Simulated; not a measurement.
# Al₀.₆₁₁In₀.₃₈₉N: bonds in an alloy

A wurtzite-type alloy, Al₀.₆₁₁In₀.₃₈₉N, in a cell of 72 atoms. A PBE calculation by the program (a plane-wave cutoff of 420 eV and 2 × 2 × 2 k-points). The mixed sites were filled at random, and cell and atoms were relaxed.

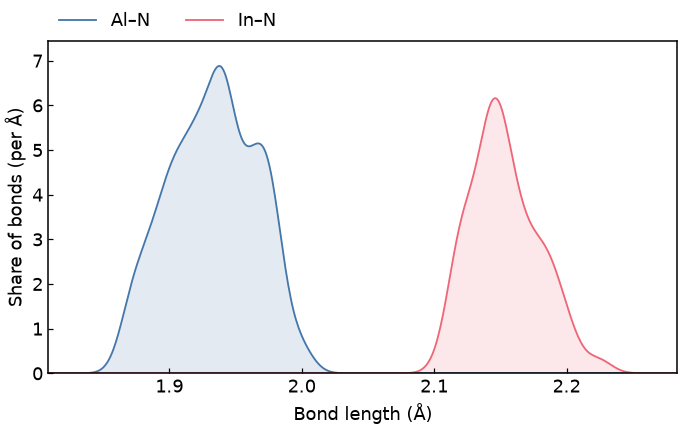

Al–N bonds average 1.933 Å and In–N bonds 2.153 Å. That is a difference of 0.22 Å between atoms that share one kind of site, so the atoms round them have to move. The mean over all bonds is 2.019 Å. The curves are smoothed by 0.010 Å.

The run (cell relaxation, PBE, Al11In7N18, 72 atoms, k-mesh 2×2×2, cutoff 420 eV) took 2.2 min on 4 threads of AMD EPYC 9R14 (Zen 4), shared host.
